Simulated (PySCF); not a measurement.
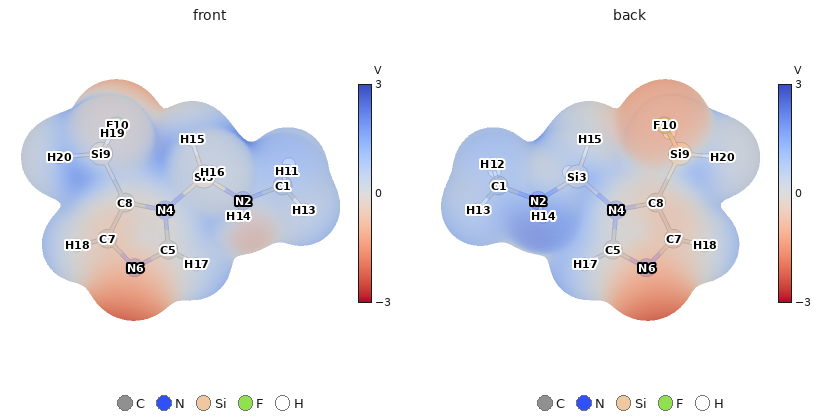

The picture shows: C$_{4}$H$_{10}$FN$_{3}$Si$_{2}$. The electrostatic potential painted on the density surface at 0.002 e/bohr³, seen from the front and from behind; the colour scale runs from red (negative) to blue (positive).

Geometry: GFN2-xTB.

Theory: PySCF, PBE0/pcSseg-1, SCF density, gas phase, non-relativistic.

```yaml
atoms:
  - { symbol: C, position_ang: [3.4463, 0.5565, -0.1820] }
  - { symbol: N, position_ang: [2.1491, -0.0719, -0.2662] }
  - { symbol: Si, position_ang: [0.7199, 0.6896, 0.2880] }
  - { symbol: N, position_ang: [-0.4923, -0.5716, 0.1478] }
  - { symbol: C, position_ang: [-0.2661, -1.9098, 0.1969] }
  - { symbol: N, position_ang: [-1.3536, -2.6202, 0.1297] }
  - { symbol: C, position_ang: [-2.3589, -1.7153, 0.0368] }
  - { symbol: C, position_ang: [-1.8632, -0.4336, 0.0451] }
  - { symbol: Si, position_ang: [-2.8178, 1.1584, -0.0057] }
  - { symbol: F, position_ang: [-2.3006, 2.0638, -1.2410] }
  - { symbol: H, position_ang: [3.4875, 1.1507, 0.7269] }
  - { symbol: H, position_ang: [3.6487, 1.2173, -1.0305] }
  - { symbol: H, position_ang: [4.2267, -0.2046, -0.1403] }
  - { symbol: H, position_ang: [2.0887, -0.6938, -1.0598] }
  - { symbol: H, position_ang: [0.2400, 1.8503, -0.4609] }
  - { symbol: H, position_ang: [0.9082, 0.9893, 1.7105] }
  - { symbol: H, position_ang: [0.7196, -2.3196, 0.2852] }
  - { symbol: H, position_ang: [-3.3809, -2.0313, -0.0334] }
  - { symbol: H, position_ang: [-2.5903, 2.0080, 1.1574] }
  - { symbol: H, position_ang: [-4.2161, 0.8984, -0.3075] }
```

Which sites attract a positive test charge, and which a negative one?

A positive charge is drawn to the negative regions and a negative charge to the positive ones. The most negative region (about −2.0 V) lies over N6, the most positive (about +1.9 V) over Si3 and H14. N6 is a likely acceptor of a hydrogen bond.

Cost: the PBE0/pcSseg-1 NMR shielding run behind this (20 atoms in its input) took 56 s of wall time on one thread of Arm Neoverse V2, with a peak memory of 1 GiB. The host was shared, so the time is rough.
